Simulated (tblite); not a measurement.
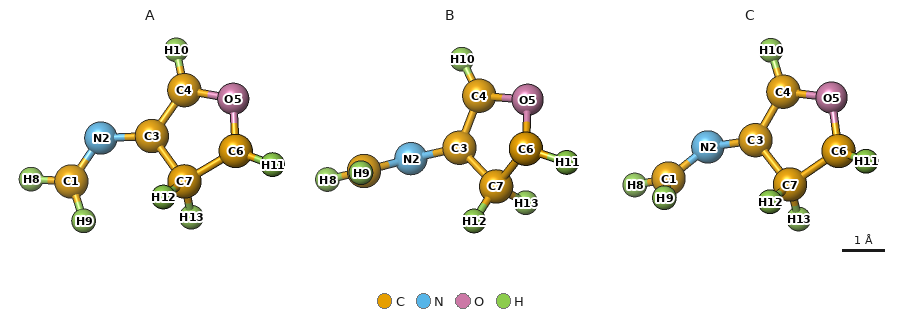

3 geometries from one relaxation of C5H6NO (multiplicity 2), in shuffled order. A ball-and-stick model, seen at a tilt.

Theory: tblite 0.8.0, GFN2-xTB geometry optimisation, gas phase. 

Order the frames from highest to lowest energy.

Answer. B, C, A. They are steps 0, 28, 70, at +26.1 kcal/mol, +4.04 kcal/mol relative to the last. The atom that moves furthest after the best rigid fit is H9 (1.51 Å). By element the largest moves are H 1.51 Å, N 0.68 Å, C 0.53 Å, O 0.18 Å. Some distances before and after: O5–C6 1.426 → 1.338 Å, C4–O5 1.408 → 1.340 Å, N2–C3 1.408 → 1.348 Å, C7–H13 1.138 → 1.100 Å. Bond angles that change, for instance: C7–C6–H11 115.6° → 130.0°, O5–C6–C7 100.4° → 111.7°, O5–C4–H10 127.0° → 117.6°. Groups turn about N2–C3 by about 75°. Over 70 geometry steps the energy falls by 26.1 kcal/mol. Cost: 0.27 s on 1 thread of Arm Neoverse V2, on a shared host.
